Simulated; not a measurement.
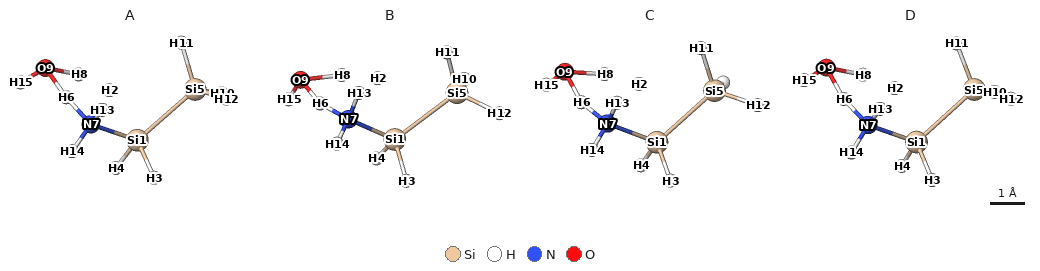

4 geometries from one constrained relaxation of Si2NH11O, in shuffled order. A ball-and-stick model, seen at a tilt.

The reaction that was planned forms Si1–N7, H6–O9, H2–H8 and breaks Si1–H2, H6–N7, H8–O9 (atoms numbered from 1 in input order).

Level of theory: RKS PBE0-D4/def2-SVP. Set-up: held fixed: the distance between atoms 1 (Si) and 7 (N), the distance between atoms 6 (H) and 9 (O), the distance between atoms 2 (H) and 8 (H), the distance between atoms 1 (Si) and 2 (H), the distance between atoms 6 (H) and 7 (N), the distance between atoms 8 (H) and 9 (O), counting from 1; force threshold 0.04 eV/Å; at most 150 steps.

> Order the frames from highest to lowest energy.

A, D, C, B. They are steps 0, 4, 7, 15, at +26.2 kJ/mol, +6.41 kJ/mol, +2.75 kJ/mol relative to the last. The atom that moves furthest after the best rigid fit is H12 (0.84 Å). Largest moves by element: H 0.84 Å, O 0.48 Å, N 0.19 Å, Si 0.17 Å. Some distances before and after: Si5–H11 1.466 → 1.498 Å, Si1–Si5 2.297 → 2.327 Å, Si1–H4 1.461 → 1.490 Å, N7–H13 1.012 → 1.022 Å. Among the angles between lasting bonds that change: H4–Si1–Si5 135.8° → 118.4°, Si1–Si5–H11 114.9° → 107.0°, H3–Si1–Si5 103.1° → 109.6°. Among other motions, groups turn about Si1–N7 by about 30°, Si1–Si5 by about 30°. Over 15 geometry steps the energy falls by 26.2 kJ/mol. Largest force component left free by the constraints: 0.61 eV/Å at the start, 0.018 eV/Å at the end. The run took 17 s on 8 threads of Arm Neoverse V2, with other jobs on the host.
